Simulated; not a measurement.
# Simulated STM of Ir(110)-(1x2)-F, shortbridge site, part 3 of 3

Wanted: filled- and empty-state images of Ir(110)-(1x2)-F, shortbridge site.

Plane-wave DFT, PBE, built-in PAW (the session's first sound run).

So far, work function, upper face (eV): step 2 (relaxing the slab, PBE) 6.07; step 3 (images and spectra, PBE) 6.06; step 4 (another functional: hamiltonian.xc = "lda") 6.41.

### 5. Another functional: hamiltonian.xc = "r2scan"

This step: plane-wave DFT, r2SCAN, built-in PAW; Tersoff-Hamann images, but for the change named below.

The geometry is kept and the functional is r2SCAN; other changes against the main runs: but for the change named below files.

input.yaml reads:

```yaml
crystal:
  lattice:
    - [7.68, 0.0, 0.0]
    - [0.0, 2.7152900398, 0.0]
    - [0.0, 0.0, 23.9252425832]
  atoms:
    - { symbol: Ir, position: [0.0, 0.0, 0.3552733048] }
    - { symbol: Ir, position: [0.5, 0.0, 0.3552733048] }
    - { symbol: Ir, position: [0.25, 0.5, 0.4120186028] }
    - { symbol: Ir, position: [0.75, 0.5, 0.4120186028] }
    - { symbol: Ir, position: [0.0, 0.0, 0.4688406772] }
    - { symbol: Ir, position: [0.5, 0.0, 0.4673683318] }
    - { symbol: Ir, position: [0.2493210146, 0.5, 0.5284501152] }
    - { symbol: Ir, position: [0.7506789854, 0.5, 0.5284501152] }
    - { symbol: Ir, position: [0.0, 0.0, 0.5801856288] }
    - { symbol: Ir, position: [0.5, 0.0, 0.5771197709] }
    - { symbol: F, position: [0.0, 0.5, 0.6499529212] }
kpoints:
  mp_grid: { grid: [8, 22, 1] }
hamiltonian:
  xc: r2scan
scf:
  occupations: { method: fermi_dirac, width: 0.05 }
  convergence: { dr2_threshold: 1.0e-09 }
  n_extra_bands: 23
efield:
  axis: 3
  dipole_correction: true
  ramp_position: 0.97
  ramp_width: 0.06
output:
  band_densities: [{ e_range: [-1.0, 0] }, { e_range: [0, 1.0] }]
  write_potential: true
  write_density: true
  volumetric_format: npy
basis:
  ecutwfc: "600 eV"
```

Started as:

```console
> dft run input.yaml --threads 4 --pin off --max-ram 6144MiB --backend cpu --events-out ev --progress --plain --runs-dir out
```

Numbers of over 12 decimals in the logs are rounded to 6 here.

What it wrote:

```text
[...]
Crystal: 11 atoms, lattice volume = 498.923 Å³
Basis set: ecut = 600 eV, 16711 PW (Γ), exchange–correlation on 256×96×768 points (64 copies of the dense FFT grid, shifted against one another)
Bands: 112, of which v1, the nominal top of the filled ones, is band 89 counted from 1 (88 counted from 0)
Symmetry: 4 space group operations
[...]
k-points: 60 of 176
[...]
SCF iter   1: F=—  HF=-120288.069234 eV  |F-HF|=—  |Δ(HF+E_count)|=         —  Δρ=9.19e-3  dr2=5.73e-1  dr2_τ=3.59e-1  ethr=1.77e-3  p=-0.110 e·Å  D=-4.01e-2 V/Å  ΔV_dip=0.96 eV  dr2_dipole=4.59e-2  V_vac-E_F(+/−)=6.10/5.14 eV  ⟨swp⟩=8.2  Hψ=30172  notcnv=0  defer=277
[...]
SCF iter  16: F=-120288.298814 eV  HF=-120288.298814 eV  |F-HF|=6.55e-10  |Δ(HF+E_count)|=  3.78e-10  Δρ=2.46e-7  dr2=9.52e-10  dr2_τ=3.87e-11  ethr=1.00e-12  p=-0.140 e·Å  D=-5.08e-2 V/Å  ΔV_dip=1.22 eV  dr2_dipole=2.65e-12  V_vac-E_F(+/−)=6.19/4.97 eV  ⟨swp⟩=4.1  Hψ=16600  notcnv=0
SCF 1 converged in 16 iterations: F = -120288.298814 eV  dr2 = 9.52e-10
[...]
SCF converged after 16 iterations
an eigenvalue changed by more than its tolerance at an iteration that met the thresholds in force, so the SCF went on 2 times, its first undamped step at iteration 13: the last check found none over its tolerance
Free energy (F): -120288.298814 eV
[...]
Internal energy: -120288.179635 eV  (E = F + TS)
E sigma→0 (E₀):  -120288.239224 eV
Entropy (-TS):   -0.119179 eV (-10.834 meV/atom)
Fermi energy:    3.391797 eV
Dipole field:    D = -0.050851 V/Å  (p = -0.140208 e·Å, saw-weighted, corrected)
Work function:   Φ+ = 6.1897 eV   Φ− = 4.9730 eV
[...]
--- Band table (eV; the first three rows and the last of 60) ---
  k-point 0: bands = [... 85 lower, 2.6817, 3.0103, 3.0778, 3.4167, 3.4681, 3.5670, 3.6545, 3.9083, ... 19 higher]
  k-point 1: bands = [... 85 lower, 2.7346, 3.0002, 3.0782, 3.1535, 3.3343, 3.4990, 3.5663, 3.6550, ... 19 higher]
  k-point 2: bands = [... 85 lower, 2.6742, 2.8375, 2.8681, 2.9870, 3.2367, 3.3984, 3.3992, 3.6497, ... 19 higher]
  k-point 59: bands = [... 85 lower, 3.7147, 3.8126, 3.9952, 4.3271, 4.5554, 4.5755, 4.5827, 4.6462, ... 19 higher]
--- Band densities, each state counted as filled ---
  window                                       electrons  max residual (eV)  cut levels
  e_range: [-1, 0]                             12.931818             2.8e-6           0
  e_range: [0, 1]                              13.545455             5.0e-4           0
```

The job ended after 6.4 min (4 threads of Arm Neoverse V2, shared host; peak memory 5.1 GiB; 26 min of CPU time).

Numbers from this step:

| Quantity | Value |
| --- | --- |
| energy at zero smearing | -120288.2392 eV |
| work function, upper face | 6.190 eV |
| work function, lower face | 4.973 eV |
| dipole along the normal | -0.1402 e·Å |
| decay constant at -1 V | 1.449 Å⁻¹ |
| decay constant at +1 V | 1.333 Å⁻¹ |
| step between the vacuum levels | 1.217 eV |

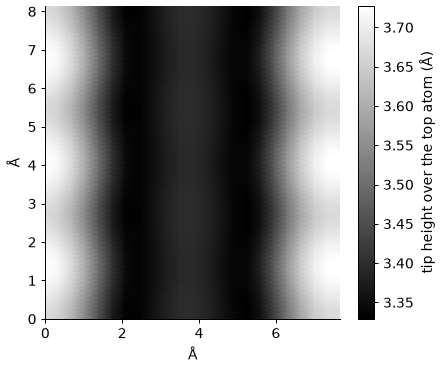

Tip height over the top atom over a1 and a2. Constant current at the density 4.558e-07 e/Å^3, sample bias -1 V. The cell is repeated, with its origin at the lower left corner.

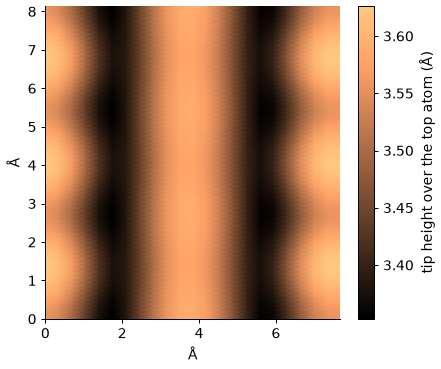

Tip height over the top atom over a1 and a2. Constant current at the density 1.253e-06 e/Å^3, sample bias +1 V. The cell is repeated, with its origin at the lower left corner.

The work function comes to 6.19 eV, +0.13 eV from the first level.

### 6. The same run with other settings

This step: plane-wave DFT, PBE, built-in PAW; Tersoff-Hamann images.

A run with a changed input: it repeats the earlier run that gave the images with kpoints.mp_grid.grid from [8, 22, 1] to [2, 6, 1]; its output block differs too.

Changes to input.yaml since step 5:

```diff
@@ -18,5 +18,5 @@
 kpoints:
-  mp_grid: { grid: [8, 22, 1] }
+  mp_grid: { grid: [2, 6, 1] }
 hamiltonian:
-  xc: r2scan
+  xc: pbe
 scf:
```

What it wrote:

```text
[...]
Crystal: 11 atoms, lattice volume = 498.923 Å³
Basis set: ecut = 600 eV, 16711 PW (Γ)
Bands: 112, of which v1, the nominal top of the filled ones, is band 89 counted from 1 (88 counted from 0)
Symmetry: 4 space group operations
[...]
k-points: 8 of 12
[...]
SCF iter   1: F=—  HF=-120153.414784 eV  |F-HF|=—  |Δ(HF+E_count)|=         —  Δρ=8.01e-3  dr2=5.85e-1  ethr=1.77e-3  p=-0.110 e·Å  D=-4.01e-2 V/Å  ΔV_dip=0.96 eV  dr2_dipole=8.81e-2  V_vac-E_F(+/−)=5.78/4.82 eV  ⟨swp⟩=8.1  Hψ=3850  notcnv=0  defer=42
[...]
SCF iter  12: F=-120153.391387 eV  HF=-120153.391387 eV  |F-HF|=6.98e-10  |Δ(HF+E_count)|=   7.36e-9  Δρ=2.48e-7  dr2=4.49e-10  ethr=1.00e-12  p=-0.123 e·Å  D=-4.45e-2 V/Å  ΔV_dip=1.06 eV  dr2_dipole=4.43e-11  V_vac-E_F(+/−)=6.05/4.98 eV  ⟨swp⟩=16.5  Hψ=3803  notcnv=0
SCF 1 converged in 12 iterations: F = -120153.391387 eV  dr2 = 4.49e-10
[...]
SCF converged after 12 iterations
Free energy (F): -120153.391387 eV
[...]
Internal energy: -120153.252420 eV  (E = F + TS)
E sigma→0 (E₀):  -120153.321903 eV
Entropy (-TS):   -0.138967 eV (-12.633 meV/atom)
Fermi energy:    3.522427 eV
Dipole field:    D = -0.044495 V/Å  (p = -0.122682 e·Å, saw-weighted, corrected)
Work function:   Φ+ = 6.0475 eV   Φ− = 4.9829 eV
[...]
--- Band table (eV; the first three rows and the last of 8) ---
  k-point 0: bands = [... 85 lower, 2.8153, 3.1819, 3.1977, 3.5307, 3.5919, 3.6647, 3.6949, 3.9511, ... 19 higher]
  k-point 1: bands = [... 85 lower, 2.7435, 2.9176, 3.0057, 3.1167, 3.3118, 3.3545, 3.5100, 3.7625, ... 19 higher]
  k-point 2: bands = [... 85 lower, 3.2108, 3.2458, 3.4826, 3.5433, 3.6807, 3.8548, 3.8900, 3.9713, ... 19 higher]
  k-point 7: bands = [... 85 lower, 3.8156, 3.9251, 4.0841, 4.4660, 4.6011, 4.6230, 4.6688, 4.7308, ... 19 higher]
--- Band densities, each state counted as filled ---
  window                                       electrons  max residual (eV)  cut levels
  e_range: [-1, 0]                             13.000000             2.2e-6           0
  e_range: [0, 1]                              14.333333             2.7e-4           0
```

Wall time 27 s (4 threads); peak memory 2.2 GiB.

```csv
quantity,this run,earlier run,difference
"work function, upper face (eV)",6.048,6.057,-0.0099
"work function, lower face (eV)",4.983,4.962,0.021
dipole along the normal (e·Å),-0.1227,-0.1262,0.0035
decay constant at -1 V (Å⁻¹),1.412,1.424,-0.011
"corrugation at -1 V, setpoint from 3.5 Å (Å)",0.3946,0.4206,-0.026
decay constant at +1 V (Å⁻¹),1.312,1.307,0.0057
"corrugation at +1 V, setpoint from 3.5 Å (Å)",0.3452,0.3092,0.036
```

What moves beyond 0.01 in its unit (for the dipole 0.5 % and 5e-5 e·Å, for corrugations under 0.1 Å a tenth of their size): dipole along the normal (+0.00352 e·Å), corrugation at +1 V, setpoint from 3.5 Å (+0.036 Å), corrugation at -1 V, setpoint from 3.5 Å (-0.026 Å), work function, lower face (+0.0206 eV) and decay constant at -1 V (-0.0115 Å⁻¹).

The change shows in the results, which are not taken further.

### 7. Summary of results

* work function: 6.06 eV
* filled states, sample bias -0.3 V, setpoint the mean density at 3.5 Å: corrugation 0.41 Å, highest over F
* filled states, sample bias -1 V, setpoint the mean density at 3.5 Å: corrugation 0.42 Å, highest over F
* filled states, sample bias -2 V, setpoint the mean density at 3.5 Å: corrugation 0.42 Å, highest over F
* empty states, sample bias +0.3 V, setpoint the mean density at 3.5 Å: corrugation 0.29 Å, highest over Ir
* empty states, sample bias +1 V, setpoint the mean density at 3.5 Å: corrugation 0.31 Å, highest over F
* empty states, sample bias +2 V, setpoint the mean density at 3.5 Å: corrugation 0.34 Å, highest over F

The bright spots lie over F in the filled states and over Ir or, by bias and height, over F in the empty states, with corrugations from 0.29 to 0.42 Å. Between 3 and 5 Å the density falls as exp(−2κz) with κ from 1.28 to 1.44 Å⁻¹, so the current drops by a factor of 13 to 18 per ångström. The Tersoff-Hamann model takes an s-wave tip and leaves out forces between tip and sample. The in-plane cell was held at the value typed in, not relaxed. Spin-orbit coupling is left out, which matters for the bands of elements this heavy.

[Logs are printed without paths, hosts, clocks, repeated set-up lines and the standing remarks that a program may print on its own settings, such as how far it seeks lower states.]

[Hosts, paths, dates, database ids (printed as entryN), source tags and the programs' standing remarks are cut or masked in the printed files.]
